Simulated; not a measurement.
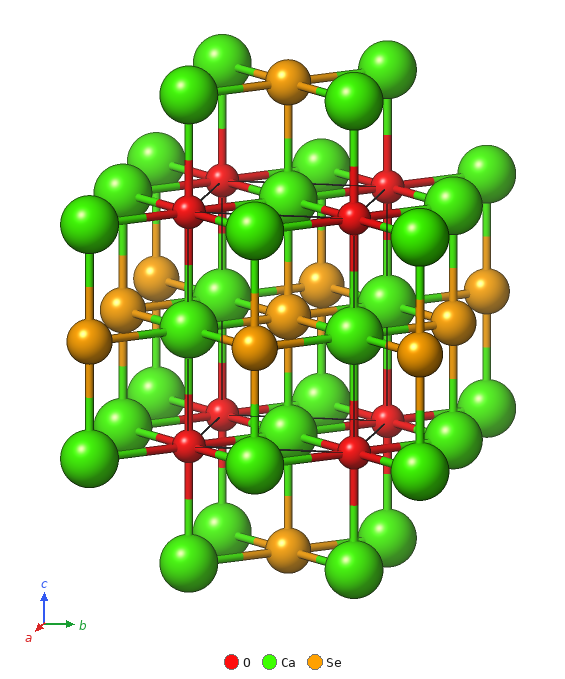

The crystal in a ball-and-stick representation, seen slightly off an axis. Thin lines show the conventional unit cell, with boundary atoms drawn in all their periodic places. Periodic images bonded to atoms of the box are shown as well.

Ca2SeO, space group P4/mmm (No. 123), a = 3.883 Å, b = 3.883 Å, c = 5.494 Å, α = 90.00°, β = 90.00°, γ = 90.00°. Starting structure: a structure type filled with these elements by a generator (whether the compound takes this form wasn't checked). Earlier steps of the study may have refined or changed the cell and positions. It was the input of a calculation with the program.

This one geometry was computed with an electronic-structure code (DFT, plane waves, PAW) at five levels of theory: PBE, HSE06, PBE with spin-orbit coupling, r2SCAN and PBE0. It was relaxed beforehand with r2SCAN.

How does the band gap change with the level of theory?

Answer. PBE with spin-orbit coupling: a gap of 2.01 eV, direct; PBE: a gap of 2.06 eV, direct; r2SCAN: a gap of 2.51 eV, direct; HSE06: a gap of 3.23 eV, direct; PBE0: a gap of 3.95 eV, direct.

Collect the results in a table.

Answer.
| level | cutoff (eV) | k-mesh of the run's cell | gap (eV) | pressure (GPa) |
| --- | --- | --- | --- | --- |
| PBE | 420 | 6×6×6 | 2.06 | 1.0 |
| HSE06 | 420 | 4×4×4 | 3.23 | 0.2 |
| PBE with spin-orbit coupling | 420 | 6×6×6 | 2.01 | 1.0 |
| r2SCAN | 500 | 6×6×6 | 2.51 | 0.0 |
| PBE0 | 420 | 4×4×4 | 3.95 | 0.2 |

Gaps are taken on the k-mesh, the band path or extra points of each run.

Run times: 5 timed runs behind this (inputs of 4 atoms) took 4.5 to 50 s of wall time each (median 24 s), on 2 threads (processor not recorded). For example: PBE band structure, 4.5 s; r2SCAN single point, 7.6 s; PBE0 single point, 45 s; HSE06 single point, 50 s. The times give a sense of scale, and aren't a controlled comparison. The program was a development build.
